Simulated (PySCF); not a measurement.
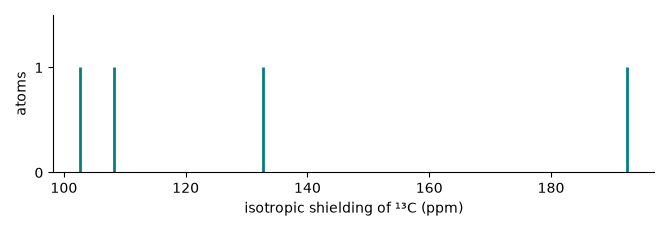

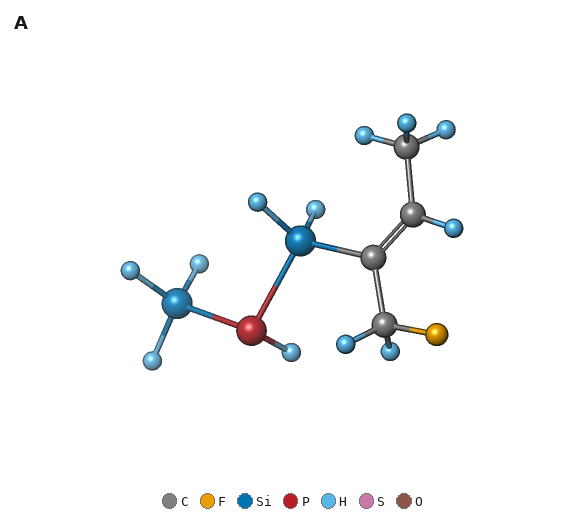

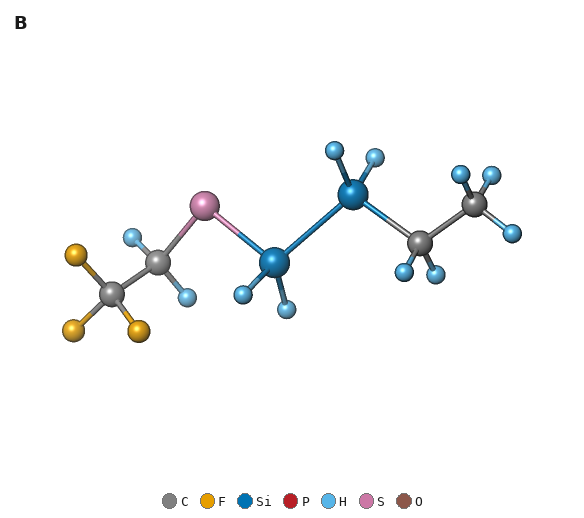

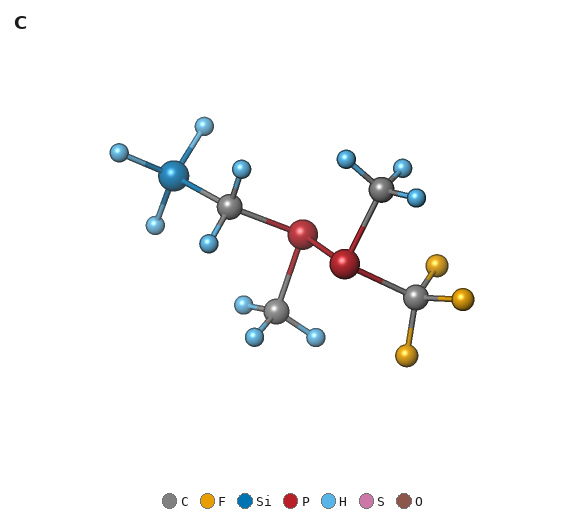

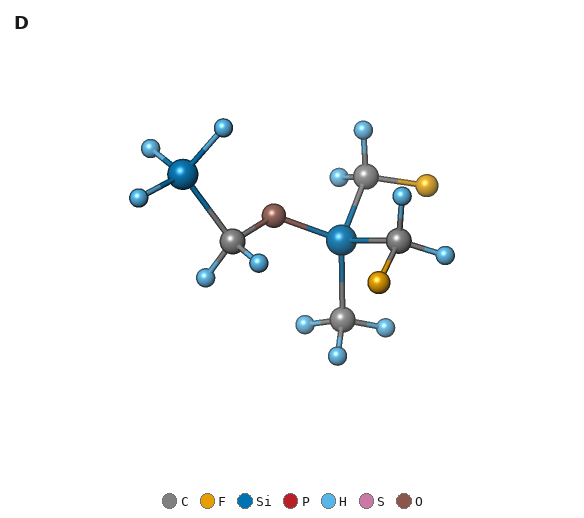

The sticks are computed shieldings of one of the molecules, for one fixed geometry (GFN2-xTB) with near-equal lines merged to their mean. Low shielding means a high chemical shift. Method: GIAO PBE0/pcSseg-1 NMR shielding, non-relativistic, gas phase (PySCF 2.14.0).

> Match the spectrum to a structure.

D, `C[Si](CF)(CF)OC[SiH3]`. Its 4 C atoms give lines at 102.7, 108.2, 132.7, 192.5 ppm.

The geometry is semi-empirical. Around P, Si such bond lengths and angles can be off by a tenth of an ångström or more and by several degrees, and values that hang on the shape move with them.

Run times: 4 timed runs behind this (PBE0/pcSseg-1 NMR shielding; inputs of 20 to 21 atoms) needed 75 s to 2 min of wall time each, on one thread of Arm Neoverse N1. The hosts were shared with other jobs, which can slow a run.
